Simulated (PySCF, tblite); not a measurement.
# CH₆OSi: metal-cation adducts, NMR shifts

What do calculations give for the metal-cation adducts, NMR shifts of CH₆OSi (`CO[SiH3]`)?

Programs: tblite 0.8.0 and PySCF 2.14.0, with routines of our own; each step states its level. All values are computed. Atoms count from 0.

## Step 1: The system as given

9 atoms, charge 0, multiplicity 1; geometry from: start built from the parent or by distance geometry.

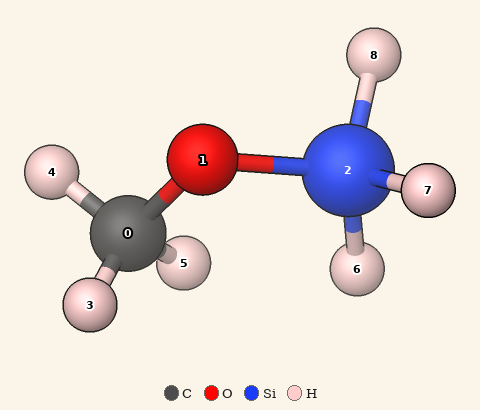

The starting geometry (carbon dark grey, oxygen red, silicon blue, hydrogen pink).

## Step 2: Optimising the geometry with GFN2-xTB

The job: settings as JSON, then the geometry in Å.

```
{"job": {"kind": "relax", "xc": "GFN2-xTB", "basis": "xTB"}, "charge": 0, "multiplicity": 1}
C      1.258600    -0.173600     0.072000
O      0.291700     0.369000    -0.843200
Si    -1.210500     0.171700    -0.063100
H      1.726200    -0.988000    -0.459200
H      2.014400     0.628500     0.202900
H      0.768000    -0.415400     1.031700
H     -1.097300    -0.724900     1.071400
H     -2.122800    -0.334800    -1.081600
H     -1.601100     1.479400     0.445900
```

On the command line:

```sh
$ OMP_NUM_THREADS=1 python redox_run.py task.json out
```

One launch serves the whole session: the jobs run in the order shown.

Log:

```text
step      E/eV     max force
  0    -299.73831    2.812
  1    -299.91920    1.601
  2    -300.02618    1.229
  3    -300.07546    0.948
  4    -300.15500    0.724
  5    -300.18384    0.616
  6    -300.21281    0.495
  7    -300.23807    0.452
  8    -300.26259    0.441
  9    -300.28111    0.401
 10    -300.29781    0.350
 11    -300.31149    0.411
 12    -300.32441    0.325
 13    -300.33454    0.300
 14    -300.34138    0.332
 15    -300.34685    0.242
 16    -300.35004    0.131
 17    -300.35154    0.121
 18    -300.35259    0.109
 19    -300.35416    0.152
 20    -300.35641    0.176
 21    -300.35875    0.143
 22    -300.36063    0.147
 23    -300.36190    0.127
 24    -300.36296    0.102
 25    -300.36424    0.094
 26    -300.36561    0.111
 27    -300.36701    0.136
 28    -300.36863    0.145
 29    -300.37086    0.156
 30    -300.37407    0.203
 31    -300.37794    0.190
 32    -300.38190    0.187
 33    -300.38552    0.168
 34    -300.38832    0.197
 35    -300.39037    0.177
 36    -300.39344    0.106
 37    -300.39573    0.084
 38    -300.39653    0.073
 39    -300.39721    0.058
 40    -300.39774    0.052
 41    -300.39813    0.059
 42    -300.39829    0.042
 43    -300.39837    0.027
 44    -300.39844    0.022
 45    -300.39853    0.027
 46    -300.39861    0.029
 47    -300.39868    0.023
 48    -300.39874    0.025
 49    -300.39881    0.027
 50    -300.39889    0.026
 51    -300.39899    0.023
 52    -300.39909    0.027
 53    -300.39918    0.037
 54    -300.39931    0.045
 55    -300.39953    0.049
 56    -300.39983    0.051
 57    -300.40016    0.049
 58    -300.40047    0.052
 59    -300.40080    0.062
 60    -300.40127    0.066
 61    -300.40205    0.096
 62    -300.40315    0.117
 63    -300.40430    0.114
 64    -300.40510    0.068
 65    -300.40526    0.124
 66    -300.40572    0.083
 67    -300.40614    0.048
 68    -300.40656    0.053
 69    -300.40674    0.025
 70    -300.40691    0.020
 71    -300.40697    0.021
 72    -300.40699    0.012
 73    -300.40700    0.009
```

Along the way: (not every step is listed)

| step | energy from step 0 (eV) | largest force (eV/Å) |
| --- | --- | --- |
| 0 | 0.0000 | 2.8124 |
| 1 | -0.1809 | 1.6013 |
| 2 | -0.2879 | 1.2293 |
| 3 | -0.3372 | 0.9483 |
| 4 | -0.4167 | 0.7236 |
| 5 | -0.4455 | 0.6156 |
| 6 | -0.4745 | 0.4947 |
| 7 | -0.4998 | 0.4519 |
| 8 | -0.5243 | 0.4413 |
| 14 | -0.6031 | 0.3324 |
| 20 | -0.6181 | 0.1761 |
| 26 | -0.6273 | 0.1108 |
| 32 | -0.6436 | 0.1873 |
| 38 | -0.6582 | 0.0730 |
| 44 | -0.6601 | 0.0223 |
| 50 | -0.6606 | 0.0257 |
| 56 | -0.6615 | 0.0512 |
| 62 | -0.6648 | 0.1167 |
| 68 | -0.6683 | 0.0528 |
| 69 | -0.6684 | 0.0254 |
| 70 | -0.6686 | 0.0196 |
| 71 | -0.6687 | 0.0208 |
| 72 | -0.6687 | 0.0121 |
| 73 | -0.6687 | 0.0088 |

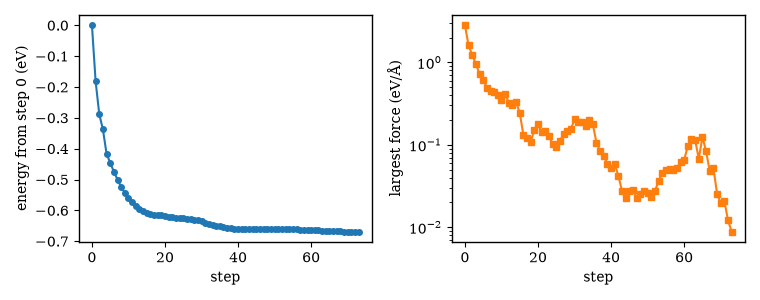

Energy and force, step by step.

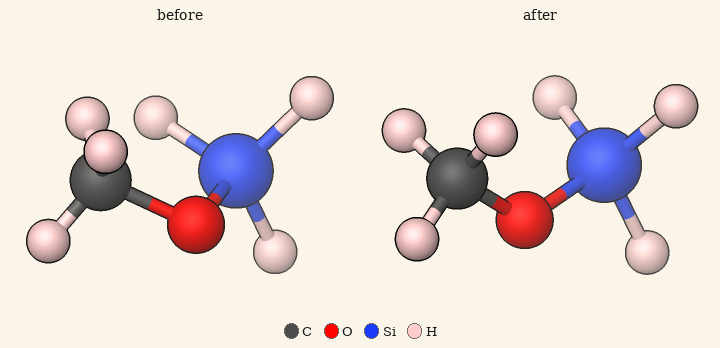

Before and after, at one scale.

Distances of close pairs at the start and the end, largest changes first:

| bond | before (Å) | after (Å) | change (Å) |
| --- | --- | --- | --- |
| O1–Si2 | 1.704 | 1.621 | -0.084 |
| C0–O1 | 1.438 | 1.393 | -0.045 |
| C0–H4 | 1.110 | 1.093 | -0.017 |
| Si2–H6 | 1.450 | 1.467 | +0.016 |
| C0–H3 | 1.079 | 1.091 | +0.012 |
| C0–H5 | 1.105 | 1.093 | -0.012 |
| Si2–H8 | 1.457 | 1.467 | +0.010 |
| Si2–H7 | 1.458 | 1.452 | -0.006 |

The end geometry stands in the next job.

## Step 3: Vibrational analysis with GFN2-xTB

The job: settings as JSON, then the geometry in Å.

```
{"job": {"kind": "ir", "xc": "GFN2-xTB", "basis": "xTB"}, "charge": 0, "multiplicity": 1}
C      1.359986    -0.204492     0.063204
O      0.121813    -0.290343    -0.568549
Si    -1.336815     0.178030    -0.039974
H      2.115103    -0.608642    -0.612846
H      1.610321     0.833440     0.297932
H      1.365397    -0.782231     0.991075
H     -1.708746    -0.515425     1.197970
H     -2.133069    -0.216812    -1.188265
H     -1.366866     1.618463     0.236332
```

Log:

```text
mode    cm-1     km/mol
  1      98.4      0.35
  2     162.0      1.86
  3     229.2      7.29
  4     599.8     73.94
  5     626.8     70.01
  6     745.8    232.58
  7     764.1     59.68
  8     807.0    291.34
  9     842.7    291.60
 10    1134.3      1.53
 11    1141.0     41.23
 12    1167.0    166.15
 13    1420.6      0.01
 14    1486.3      4.47
 15    1489.3      1.96
 16    2206.8    418.77
 17    2242.0    198.68
 18    2360.1    256.80
 19    2943.5     43.61
 20    2956.7     41.47
 21    2987.7     27.74
ZPE 169.934  H(298)-E 186.653  G(298)-E 98.042 kJ/mol  S 297.20 J/(mol K)
```

The strongest bands and the atoms that carry them (share of the mass-weighted mode):

| cm⁻¹ | km/mol | atoms |
| --- | --- | --- |
| 600 | 73.9 | H6 44 %, H8 41 % |
| 746 | 232.6 | H7 60 %, H8 18 %, H6 16 % |
| 807 | 291.3 | H6 28 %, H8 26 %, H7 26 %, Si2 15 % |
| 843 | 291.6 | H8 43 %, H6 43 % |
| 1167 | 166.2 | O1 49 %, C0 28 %, H3 13 % |
| 2207 | 418.8 | H8 49 %, H6 47 % |
| 2242 | 198.7 | H6 50 %, H8 48 % |
| 2360 | 256.8 | H7 97 % |

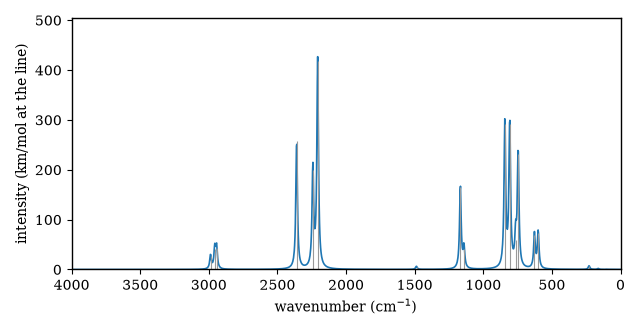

The infrared spectrum from these modes, unscaled. Lines are broadened to a width of 14 cm⁻¹ (Lorentzian).

## Step 4: Geometry optimisation at PBE0-D3(BJ)/def2-SVP

The job, as its differences from that of step 3:

```diff
@@ -1,2 +1,2 @@
-{"job": {"kind": "ir", "xc": "GFN2-xTB", "basis": "xTB"}, "charge": 0, "multiplicity": 1}
+{"job": {"xc": "PBE0", "basis": "def2-SVP", "d3": "d3bj", "grid": 1, "kind": "geom"}, "charge": 0, "multiplicity": 1}
 C      1.359986    -0.204492     0.063204
```

Log:

```text
step   0  E = -406.00418370  max force = 0.024364
step   1  E = -406.00865954  max force = 0.005186
step   2  E = -406.00890999  max force = 0.000667
step   3  E = -406.00893233  max force = 0.000216
step   4  E = -406.00893543  max force = 0.000058
optimisation converged
```

Wall time 5.8 s (1 thread of Arm Neoverse V2, shared host).

Along the way:

| step | energy from step 0 (eV) | largest force component (eV/Å) |
| --- | --- | --- |
| 0 | 0.0000 | 1.2528 |
| 1 | -0.1218 | 0.2667 |
| 2 | -0.1286 | 0.0343 |
| 3 | -0.1292 | 0.0111 |
| 4 | -0.1293 | 0.0030 |

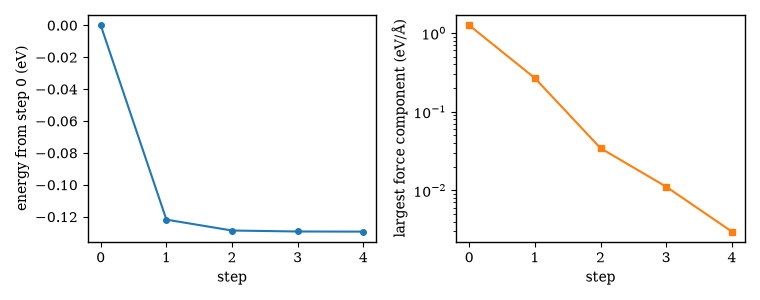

Energy and force, step by step.

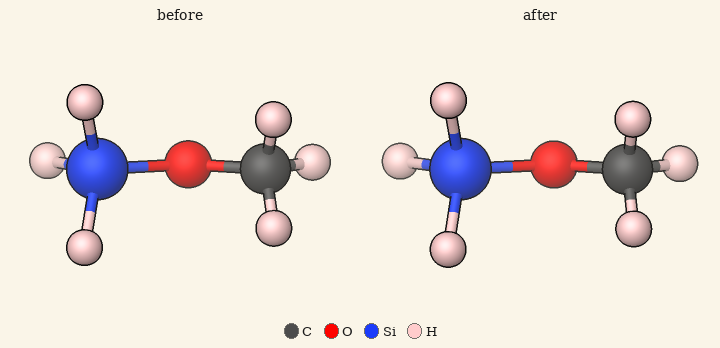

The geometry before (left) and after (right).

Close pairs (by a distance rule), those that changed most:

| bond | before (Å) | after (Å) | change (Å) |
| --- | --- | --- | --- |
| O1–Si2 | 1.621 | 1.662 | +0.042 |
| Si2–H7 | 1.452 | 1.487 | +0.035 |
| Si2–H6 | 1.467 | 1.498 | +0.031 |
| Si2–H8 | 1.467 | 1.498 | +0.031 |
| C0–H5 | 1.093 | 1.106 | +0.013 |
| C0–H4 | 1.093 | 1.106 | +0.013 |
| C0–H3 | 1.091 | 1.101 | +0.010 |
| C0–O1 | 1.393 | 1.399 | +0.006 |

The final coordinates are the input of the step that follows.

| at the end point | value |
| --- | --- |
| point group (found at 0.08 Å tolerance) | Cs |
| rotational constants (GHz, main isotopes) | 34.088, 5.519, 5.197 |
| dipole moment (D) | 1.11 |

## Step 5: Harmonic vibrations (CH₆OSi): PBE0-D3(BJ)/def2-SVP

The job: settings as JSON, then the geometry in Å.

```
{"job": {"xc": "PBE0", "basis": "def2-SVP", "d3": "d3bj", "grid": 2, "kind": "hessian"}, "charge": 0, "multiplicity": 1}
C      1.360214    -0.187044     0.095167
O      0.179989    -0.338790    -0.640419
Si    -1.316644     0.144334    -0.101981
H      2.200985    -0.575042    -0.499792
H      1.572228     0.873060     0.330183
H      1.332022    -0.747854     1.048324
H     -1.687408    -0.568206     1.162452
H     -2.283614    -0.190489    -1.180845
H     -1.337086     1.617071     0.171628
```

Log:

```text
coarse grid: 7520 points
cycle   1  E = -405.8838334367  dE =  4.881e-02  |g| = 5.935e-01  |ddm| = 2.668e+00
cycle   2  E = -405.7587730216  dE =  1.251e-01  |g| = 9.923e-01  |ddm| = 1.383e+00
cycle   3  E = -405.9514193133  dE = -1.926e-01  |g| = 3.903e-02  |ddm| = 9.423e-01
cycle   4  E = -405.9517363705  dE = -3.171e-04  |g| = 6.760e-03  |ddm| = 3.857e-02
cycle   5  E = -405.9517459869  dE = -9.616e-06  |g| = 1.848e-03  |ddm| = 8.338e-03
final grid: 66576 points
cycle   6  E = -406.0088965659  dE = -7.391e-06  |g| = 6.341e-03  |ddm| = 1.333e-02
cycle   7  E = -406.0088875013  dE =  9.065e-06  |g| = 9.474e-03  |ddm| = 1.085e-02
cycle   8  E = -406.0089040667  dE = -1.657e-05  |g| = 5.785e-04  |ddm| = 6.818e-03
cycle   9  E = -406.0089041507  dE = -8.396e-08  |g| = 9.494e-05  |ddm| = 6.558e-04
cycle  10  E = -406.0089041528  dE = -2.107e-09  |g| = 2.061e-05  |ddm| = 1.010e-04
cycle  11  E = -406.0089041529  dE = -1.112e-10  |g| = 3.053e-06  |ddm| = 3.110e-05
cycle  12  E = -406.0089041529  dE = -2.615e-12  |g| = 3.002e-07  |ddm| = 4.228e-06
converged SCF energy = -406.0089041529

mode    cm-1
  1     106.6
  2     135.1
  3     214.1
  4     714.7
  5     731.5
  6     780.7
  7     932.9
  8     952.6
  9     985.4
 10    1178.4
 11    1180.4
 12    1228.9
 13    1474.1
 14    1477.3
 15    1478.8
 16    2210.4
 17    2215.7
 18    2275.6
 19    3005.8
 20    3080.6
 21    3138.0
ZPE 176.434  H(298)-E 192.707  G(298)-E 104.355 kJ/mol  S 296.34 J/(mol K)
```

Wall time 37 s (1 thread of Arm Neoverse V2, shared host); peak memory 1.1 GiB.

Zero-point energy 176.43 kJ/mol (xTB gave 169.93).

## Step 6: Single point (CH6OSi): wB97X-D3(BJ)/def2-TZVP

Geometry: PBE0-D3(BJ)/def2-SVP.

The job, as its differences from that of step 5:

```diff
@@ -1,2 +1,2 @@
-{"job": {"xc": "PBE0", "basis": "def2-SVP", "d3": "d3bj", "grid": 2, "kind": "hessian"}, "charge": 0, "multiplicity": 1}
+{"job": {"kind": "sp", "xc": "wB97X", "basis": "def2-TZVP", "d3": "d3bj", "grid": 2}, "charge": 0, "multiplicity": 1}
 C      1.360214    -0.187044     0.095167
```

Log:

```text
coarse grid: 7520 points
cycle   1  E = -406.4971507027  dE =  4.101e-02  |g| = 6.305e-01  |ddm| = 1.982e+00
cycle   2  E = -406.4838498356  dE =  1.330e-02  |g| = 7.275e-01  |ddm| = 6.222e-01
cycle   3  E = -406.5712554372  dE = -8.741e-02  |g| = 3.771e-02  |ddm| = 3.361e-01
cycle   4  E = -406.5716189626  dE = -3.635e-04  |g| = 1.324e-02  |ddm| = 3.945e-02
cycle   5  E = -406.5716597791  dE = -4.082e-05  |g| = 2.966e-03  |ddm| = 1.195e-02
cycle   6  E = -406.5716623069  dE = -2.528e-06  |g| = 8.439e-04  |ddm| = 3.272e-03
final grid: 66576 points
cycle   7  E = -406.5712641653  dE = -1.989e-05  |g| = 4.305e-03  |ddm| = 1.566e-02
cycle   8  E = -406.5712636404  dE =  5.248e-07  |g| = 4.618e-03  |ddm| = 3.732e-03
cycle   9  E = -406.5712669343  dE = -3.294e-06  |g| = 2.595e-04  |ddm| = 1.926e-03
cycle  10  E = -406.5712669475  dE = -1.323e-08  |g| = 9.778e-05  |ddm| = 2.544e-04
cycle  11  E = -406.5712669499  dE = -2.386e-09  |g| = 1.937e-05  |ddm| = 7.219e-05
converged SCF energy = -406.5712669499
```

It took 2.4 s on 1 thread of Arm Neoverse V2, shared host.

## Step 7: Geometry optimisation with GFN2-xTB

This step treats CH6AuOSi+, `CO[SiH3].[Au+]`.

The job: settings as JSON, then the geometry in Å.

```
{"job": {"kind": "relax", "xc": "GFN2-xTB", "basis": "xTB"}, "charge": 1, "multiplicity": 1}
C      1.376500    -0.193200     0.089900
O      0.169300    -0.330100    -0.663400
Si    -1.299200     0.136700    -0.098800
H      2.198500    -0.560400    -0.520400
H      1.569000     0.869200     0.341500
H      1.321000    -0.749600     1.039500
H     -1.687000    -0.562400     1.151400
H     -2.272200    -0.181500    -1.175800
H     -1.328100     1.610200     0.170400
Au     0.171700    -1.238100    -2.557300
```

Log:

```text
step      E/eV     max force
  0    -392.77454    3.031
  1    -392.90292    1.384
  2    -392.95248    0.428
  3    -392.97401    0.450
  4    -392.99492    0.377
  5    -393.00659    0.398
  6    -393.01378    0.309
  7    -393.01953    0.190
  8    -393.02380    0.238
  9    -393.02917    0.247
 10    -393.03498    0.182
 11    -393.03846    0.152
 12    -393.03997    0.125
 13    -393.04092    0.102
 14    -393.04198    0.114
 15    -393.04301    0.102
 16    -393.04383    0.105
 17    -393.04441    0.069
 18    -393.04480    0.054
 19    -393.04510    0.049
 20    -393.04535    0.055
 21    -393.04556    0.047
 22    -393.04571    0.030
 23    -393.04581    0.021
 24    -393.04588    0.028
 25    -393.04595    0.031
 26    -393.04604    0.030
 27    -393.04613    0.033
 28    -393.04623    0.038
 29    -393.04633    0.038
 30    -393.04643    0.033
 31    -393.04651    0.024
 32    -393.04657    0.019
 33    -393.04661    0.019
 34    -393.04667    0.023
 35    -393.04675    0.031
 36    -393.04686    0.039
 37    -393.04700    0.039
 38    -393.04714    0.033
 39    -393.04732    0.045
 40    -393.04751    0.048
 41    -393.04769    0.035
 42    -393.04781    0.030
 43    -393.04789    0.026
 44    -393.04798    0.036
 45    -393.04813    0.044
 46    -393.04832    0.044
 47    -393.04847    0.035
 48    -393.04857    0.035
 49    -393.04867    0.034
 50    -393.04890    0.070
 51    -393.04949    0.137
 52    -393.05069    0.247
 53    -393.05265    0.306
 54    -393.05826    0.392
 55    -393.06178    0.136
 56    -393.06610    0.438
 57    -393.07273    0.136
 58    -393.07541    0.091
 59    -393.07834    0.131
 60    -393.07933    0.091
 61    -393.07968    0.090
 62    -393.08016    0.095
 63    -393.08073    0.089
 64    -393.08229    0.073
 65    -393.08346    0.080
 66    -393.08416    0.066
 67    -393.08470    0.090
 68    -393.08537    0.085
 69    -393.08626    0.080
 70    -393.08684    0.041
 71    -393.08701    0.044
 72    -393.08716    0.041
 73    -393.08738    0.038
 74    -393.08761    0.030
 75    -393.08780    0.031
 76    -393.08792    0.033
 77    -393.08803    0.037
 78    -393.08817    0.025
 79    -393.08828    0.023
 80    -393.08833    0.020
 81    -393.08836    0.015
 82    -393.08839    0.013
 83    -393.08842    0.014
 84    -393.08846    0.014
 85    -393.08848    0.011
 86    -393.08849    0.008
```

Along the way: (not every step is listed)

| step | energy from step 0 (eV) | largest force (eV/Å) |
| --- | --- | --- |
| 0 | 0.0000 | 3.0308 |
| 1 | -0.1284 | 1.3844 |
| 2 | -0.1779 | 0.4276 |
| 3 | -0.1995 | 0.4496 |
| 4 | -0.2204 | 0.3768 |
| 5 | -0.2321 | 0.3982 |
| 6 | -0.2392 | 0.3088 |
| 7 | -0.2450 | 0.1896 |
| 8 | -0.2493 | 0.2381 |
| 15 | -0.2685 | 0.1018 |
| 22 | -0.2712 | 0.0296 |
| 29 | -0.2718 | 0.0382 |
| 36 | -0.2723 | 0.0393 |
| 43 | -0.2733 | 0.0264 |
| 50 | -0.2744 | 0.0698 |
| 57 | -0.2982 | 0.1359 |
| 64 | -0.3077 | 0.0735 |
| 71 | -0.3125 | 0.0444 |
| 78 | -0.3136 | 0.0253 |
| 81 | -0.3138 | 0.0152 |
| 82 | -0.3139 | 0.0135 |
| 83 | -0.3139 | 0.0137 |
| 84 | -0.3139 | 0.0143 |
| 85 | -0.3139 | 0.0114 |
| 86 | -0.3139 | 0.0081 |

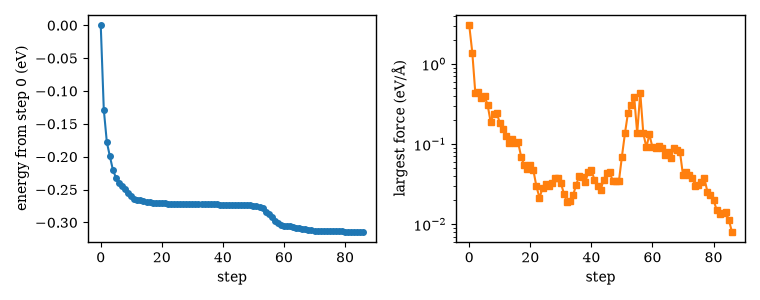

Energy and force, step by step.

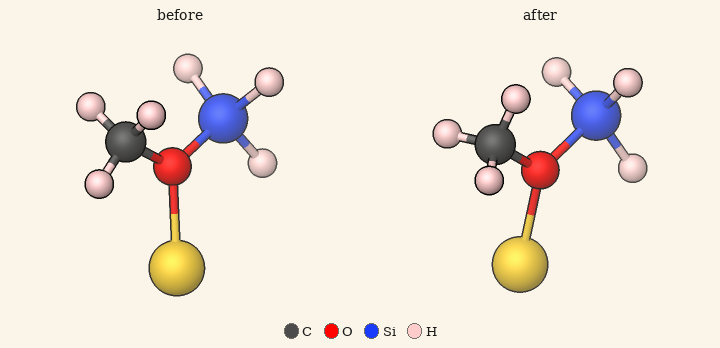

Before and after, at one scale.

Distances of close pairs at the start and the end, largest changes first:

| bond | before (Å) | after (Å) | change (Å) |
| --- | --- | --- | --- |
| O1–Si2 | 1.641 | 1.753 | +0.112 |
| Si2–H8 | 1.498 | 1.457 | -0.041 |
| Si2–H7 | 1.486 | 1.458 | -0.027 |
| Si2–H6 | 1.484 | 1.458 | -0.026 |
| C0–H4 | 1.109 | 1.088 | -0.020 |
| C0–H5 | 1.102 | 1.089 | -0.013 |
| C0–O1 | 1.430 | 1.432 | +0.003 |
| O1–Au9 | 2.100 | 2.098 | -0.003 |

The next job starts from the end point, and lists it.

(Part 1 of 4 ends here.)
